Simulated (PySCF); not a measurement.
## Electronic structure of C7H9B (SMILES C#CCB[C@H]1CC1=C) in real space

Input

```
{"job": {"kind": "uv", "xc": "wB97X-D", "basis": "def2-SVPD", "nstates": 8, "ntriplets": 3}, "charge": 0, "multiplicity": 1}
C      3.056630     1.040015     0.730689
C      2.536214     0.238598     0.009732
C      1.892147    -0.722516    -0.859044
B      0.312006    -0.641893    -0.936931
C     -0.481181     0.417177    -0.154032
C     -1.891678     0.844768    -0.607942
C     -1.720919    -0.002174     0.552811
C     -2.222291    -0.679260     1.550752
H      3.521552     1.735711     1.362992
H      2.304990    -0.605934    -1.867982
H      2.186825    -1.728321    -0.537887
H     -0.252469    -1.426300    -1.603318
H      0.079249     1.188394     0.367672
H     -2.168245     1.880178    -0.466682
H     -2.277239     0.410002    -1.519520
H     -3.285143    -0.711195     1.730208
H     -1.597446    -1.225220     2.238574
```

Command:

```sh
OMP_NUM_THREADS=1 python probes_run.py task.json out
```

Geometry: GFN2-xTB.

Theory: PySCF 2.14.0, wB97X-D/def2-SVPD, SCF density, gas phase.

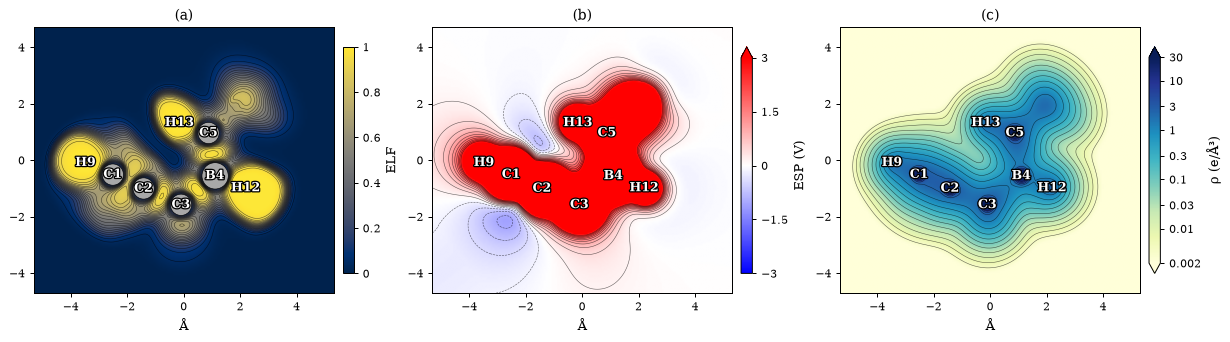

Figure 1. (a) ELF; (b) molecular electrostatic potential; (c) electron density on the plane of atoms C3, B4 and H12. Grey discs cover the atomic cores in the ELF map.

### Read the bonding off the picture.

The plane passes through C, B and H nuclei.
C–C (1.20 Å): the density is about 2.7 e/Å³ at the midpoint; the ELF peaks at about 0.80 between the atoms: a multiple bond.
C–B (1.54 Å): ρ at the midpoint is about 1.5 e/Å³; the ELF peaks at about 0.95 between the atoms; localised, covalent bonding.
C–H (1.05 Å): ρ at the midpoint is about 2.1 e/Å³; the ELF climbs to about 1 towards the hydrogen, as it does in any bond to H (a covalent bond by its length).
C–B (1.58 Å): the density is about 1.4 e/Å³ at the midpoint; the ELF peaks at about 1 between the atoms, as expected for a covalent bond.
B–H (1.17 Å): ρ is about 1.3 e/Å³ halfway; the ELF climbs to about 1 towards the hydrogen (a covalent bond by its length).
In this plane, outside the dense part of the molecule, the potential is most negative (−1.1 V) near C1.

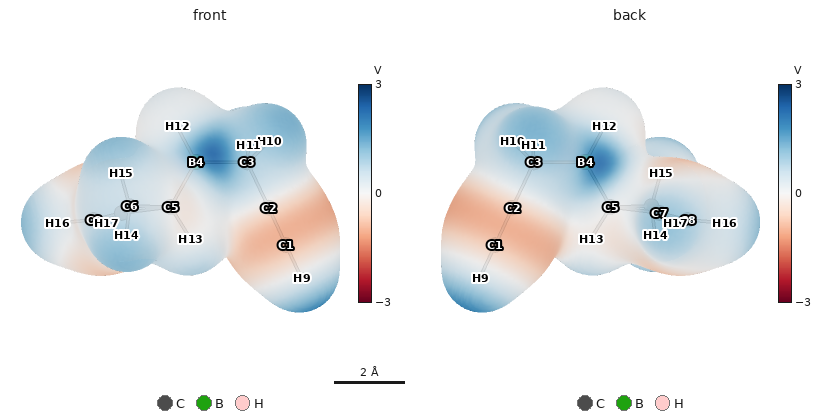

Figure 2. The molecular electrostatic potential painted on the density surface at 0.004 e/bohr³, seen from the front and from behind; red is negative and blue positive.

### Where is the surface potential most negative and most positive?

The most negative region (about −1.1 V) lies over C1 and C2, the most positive (about +2.0 V) over B4.

### What dipole moment does the calculation give?

Its dipole moment is 0.69 D.

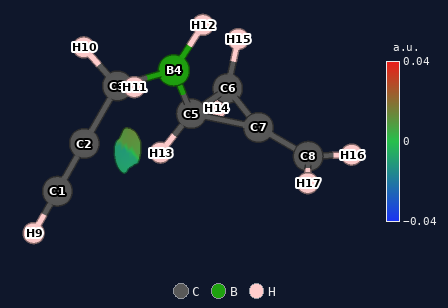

Figure 3. Non-covalent interaction (NCI) plot: the surface where the reduced density gradient is 0.5, for densities under 0.05 a.u., coloured by sign(λ₂)ρ; seen at an oblique angle.

### Which non-covalent interactions does the plot reveal?

Between H13 and C5 on one side and C2 on the other: a weak contact, attractive (blue-green) on one side and crowded (olive to red) on the other.

Cost: the TDDFT wB97X-D/def2-SVPD run behind this (17 atoms in its input) took 69 s on one thread of Arm Neoverse V1, with a peak memory of 1 GiB. The host was shared, so the time is rough.
